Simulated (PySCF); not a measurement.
## Geometry relaxation, with input and output: F$_{2}$

- system: F$_{2}$, SMILES FF
- method: PBE0/def2-TZVP, RKS, dispersion D4 (PySCF 2.14.0)

The atoms were displaced at random from an optimised geometry. Figures and captions count atoms from 1; the log counts them from 0 in places.

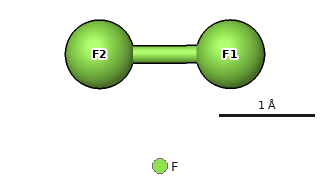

Figure 1. The starting structure (ball-and-stick view, seen on its broad side; atoms are numbered from 1 in the order of the input). Bond lengths as drawn: F–F 1.38 Å.

Input (job.py)
```python
from pyscf import gto, dft
from pyscf.geomopt.geometric_solver import kernel as optimise

mol = gto.Mole()
mol.atom = 'start.xyz'
mol.verbose = 3
mol.max_memory = 1860
mol.charge = 0
mol.basis = 'def2-tzvp'
mol.build()

mf = dft.RKS(mol, xc='pbe0')
mf = mf.density_fit(auxbasis='def2-universal-jkfit')
mf.conv_tol = 1e-09
mf.grids.level = 4
mf.max_cycle = 100
mf.disp = 'd4'
converged, mol_eq = optimise(mf, maxsteps=100)
print('converged:', converged)
print(mol_eq.tostring())

mf.reset(mol_eq)
mol = mol_eq
mf.kernel()
etot = mf.e_tot
print(f'total energy: {etot:.8f} hartree')
```

File start.xyz
```
2

F     -0.626578     0.188850    -0.301992
F      0.548472    -0.176289     0.314257
```

Hardware: 1 thread of Arm Neoverse V2, 24 GiB of memory available, shared host.

Run as:
```bash
OMP_NUM_THREADS=1 python job.py
```

Log
```
#|     Arguments passed to driver run_optimizer():      |#
customengine              <pyscf.geomopt.geometric_solver.PySCFEngine object>
maxiter                   100
----------------------------------------------------------
Custom engine selected.
Bonds will be generated from interatomic distances less than 1.20 times sum of covalent radii
Creating artificial bond to isolated atom: 1-2
Creating artificial bond to isolated atom: 2-1
6 internal coordinates being used (instead of 6 Cartesians)
Internal coordinate system (atoms numbered from 1):
Distance 1-2
Translation-X 1-2
Translation-Y 1-2
Translation-Z 1-2
Rotation-A 1-2
Rotation-B 1-2
Rotation-C 1-2
<class 'geometric.internal.Distance'> : 1
<class 'geometric.internal.TranslationX'> : 1
<class 'geometric.internal.TranslationY'> : 1
<class 'geometric.internal.TranslationZ'> : 1
<class 'geometric.internal.RotationA'> : 1
<class 'geometric.internal.RotationB'> : 1
<class 'geometric.internal.RotationC'> : 1
> ===== Optimization Info: ====
> Job type: Energy minimization
> Maximum number of optimization cycles: 100
> Initial / maximum trust radius (Angstrom): 0.100 / 0.300
> Convergence Criteria:
> Will converge when all 5 criteria are reached:
>  |Delta-E| < 1.00e-06
>  RMS-Grad  < 3.00e-04
>  Max-Grad  < 4.50e-04
>  RMS-Disp  < 1.20e-03
>  Max-Disp  < 1.80e-03
> === End Optimization Info ===

Geometry optimization cycle 1
Cartesian coordinates (Angstrom)
 Atom        New coordinates             dX        dY        dZ
   F  -0.626578   0.188850  -0.301992    0.000000  0.000000  0.000000
   F   0.548472  -0.176289   0.314257    0.000000  0.000000  0.000000

WARN: Mole.unit (angstrom) is changed to Bohr

converged SCF energy = -199.408709546108
--------------- DFRKS_Scanner gradients ---------------
         x                y                z
0 F    -0.0003696115     0.0001147358    -0.0001903887
1 F     0.0003696115    -0.0001147358     0.0001903887
----------------------------------------------
cycle 1: E = -199.408709546  dE = -199.409  norm(grad) = 0.000609959
Step    0 : Gradient = 4.313e-04/4.313e-04 (rms/max) Energy = -199.4087095461
Hessian Eigenvalues: 5.00000e-02 5.00000e-02 5.00000e-02 ... 5.00000e-02 5.00000e-02 1.00000e-01

Geometry optimization cycle 2
Cartesian coordinates (Angstrom)
 Atom        New coordinates             dX        dY        dZ
   F  -0.625572   0.188540  -0.301545    0.001006 -0.000310  0.000447
   F   0.547466  -0.175979   0.313810   -0.001006  0.000310 -0.000447
converged SCF energy = -199.408707341387
--------------- DFRKS_Scanner gradients ---------------
         x                y                z
0 F     0.0012393133    -0.0003852308     0.0006534440
1 F    -0.0012393133     0.0003852308    -0.0006534440
----------------------------------------------
cycle 2: E = -199.408707341  dE = 2.20472e-06  norm(grad) = 0.00205489
Step    1 : Displace = 1.141e-03/1.141e-03 (rms/max) Trust = 1.000e-01 (=) Grad = 1.453e-03/1.453e-03 (rms/max) E (change) = -199.4087073414 (+2.205e-06) Quality = -2.369
Rejecting step - quality is lower than -1.0
Hessian Eigenvalues: 5.00000e-02 5.00000e-02 5.00000e-02 ... 5.00000e-02 5.00000e-02 1.00000e-01

Geometry optimization cycle 3
Cartesian coordinates (Angstrom)
 Atom        New coordinates             dX        dY        dZ
   F  -0.626080   0.188696  -0.301758   -0.000508  0.000156 -0.000213
   F   0.547974  -0.176135   0.314023    0.000508 -0.000156  0.000213
converged SCF energy = -199.408709458904
--------------- DFRKS_Scanner gradients ---------------
         x                y                z
0 F     0.0004321285    -0.0001344051     0.0002302077
1 F    -0.0004321285     0.0001344051    -0.0002302077
----------------------------------------------
cycle 3: E = -199.408709459  dE = -2.11752e-06  norm(grad) = 0.000718046
Step    2 : Displace = 5.708e-04/5.708e-04 (rms/max) Trust = 5.706e-04 (x) Grad = 5.077e-04/5.077e-04 (rms/max) E (change) = -199.4087094589 (+8.720e-08) Quality = -0.125
Hessian Eigenvalues: 4.99870e-02 5.00000e-02 5.00000e-02 ... 5.00000e-02 5.00000e-02 4.35273e-01

Geometry optimization cycle 4
Cartesian coordinates (Angstrom)
 Atom        New coordinates             dX        dY        dZ
   F  -0.626317   0.188772  -0.301949   -0.000237  0.000076 -0.000192
   F   0.548211  -0.176211   0.314214    0.000237 -0.000076  0.000192
converged SCF energy = -199.408709757634
--------------- DFRKS_Scanner gradients ---------------
         x                y                z
0 F    -0.0000018694     0.0000004650     0.0000023573
1 F     0.0000018694    -0.0000004650    -0.0000023573
----------------------------------------------
cycle 4: E = -199.408709758  dE = -2.9873e-07  norm(grad) = 4.30522e-06
```

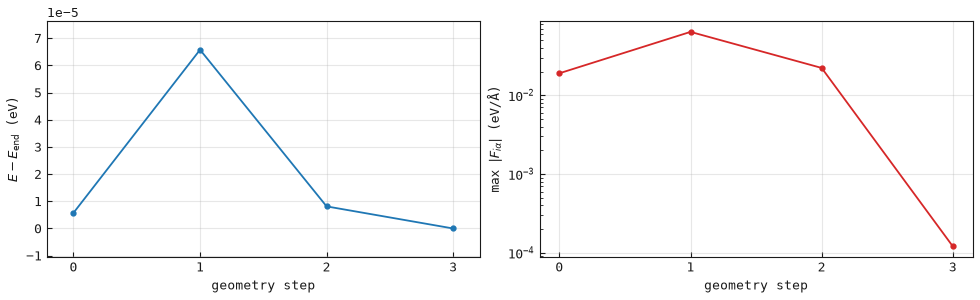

Figure 2. Progress of the relaxation, step by step (steps are counted from 0). No atom moves by more than 0.005 Å after the best rigid fit. The energy falls by next to nothing (0.0 eV) in 3 geometry steps. Largest force component: 0.019 eV/Å at the start, 0.00012 eV/Å at the end.

```
Step    3 : Displace = 3.086e-04/3.086e-04 (rms/max) Trust = 2.853e-04 (-) Grad = 3.044e-06/3.044e-06 (rms/max) E (change) = -199.4087097576 (-2.987e-07) Quality = 1.008
Hessian Eigenvalues: 4.99870e-02 5.00000e-02 5.00000e-02 ... 5.00000e-02 5.00000e-02 4.35273e-01
Converged! =D

converged: True
F          -0.62631738        0.18877225       -0.30194932
F           0.54821138       -0.17621125        0.31421432
converged SCF energy = -199.408709757637
total energy: -199.40870976 hartree
```

Trajectory as extended XYZ (Å, eV, eV/Å), 4 frames, from step=0 to step=3
```
2
Properties=species:S:1:pos:R:3:forces:R:3 step=0 energy=-5426.18742
F    -0.6266    0.1888   -0.3020    0.0190  -0.0059   0.0098
F     0.5485   -0.1763    0.3143   -0.0190   0.0059  -0.0098
2
Properties=species:S:1:pos:R:3:forces:R:3 step=1 energy=-5426.18736
F    -0.6256    0.1885   -0.3015   -0.0637   0.0198  -0.0336
F     0.5475   -0.1760    0.3138    0.0637  -0.0198   0.0336
2
Properties=species:S:1:pos:R:3:forces:R:3 step=2 energy=-5426.18741
F    -0.6261    0.1887   -0.3018   -0.0222   0.0069  -0.0118
F     0.5480   -0.1761    0.3140    0.0222  -0.0069   0.0118
2
Properties=species:S:1:pos:R:3:forces:R:3 step=3 energy=-5426.18742
F    -0.6263    0.1888   -0.3019    0.0001   0.0000  -0.0001
F     0.5482   -0.1762    0.3142   -0.0001   0.0000   0.0001
```

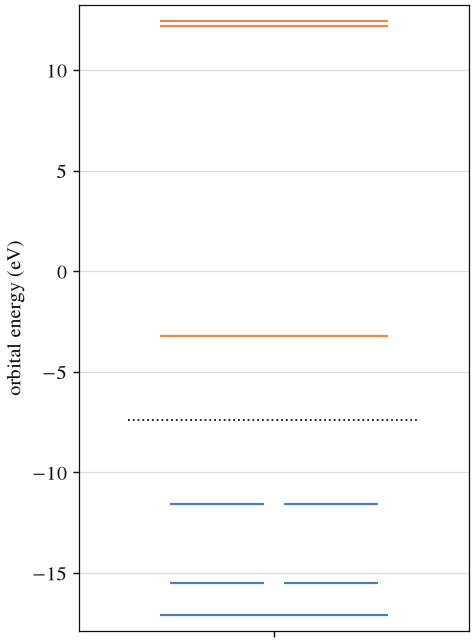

Figure 3. Orbital energies near the frontier; the dotted line parts filled from empty levels, and levels within 0.02 eV of each other stand side by side. Highest filled −11.59 eV, lowest empty −3.21 eV, 8.38 eV apart.

Summary

```json
{"quantity": "outcome", "value": "converged"}
{"quantity": "total energy", "value": "−199.408710 hartree"}
{"quantity": "dispersion energy", "value": "−0.000153 hartree"}
{"quantity": "basis functions", "value": "62"}
{"quantity": "HOMO", "value": "−11.59 eV"}
{"quantity": "LUMO", "value": "−3.21 eV"}
{"quantity": "dipole moment", "value": "0.00 D"}
{"quantity": "wall time", "value": "7.8 s"}
{"quantity": "peak memory", "value": "0.55 GiB"}
```
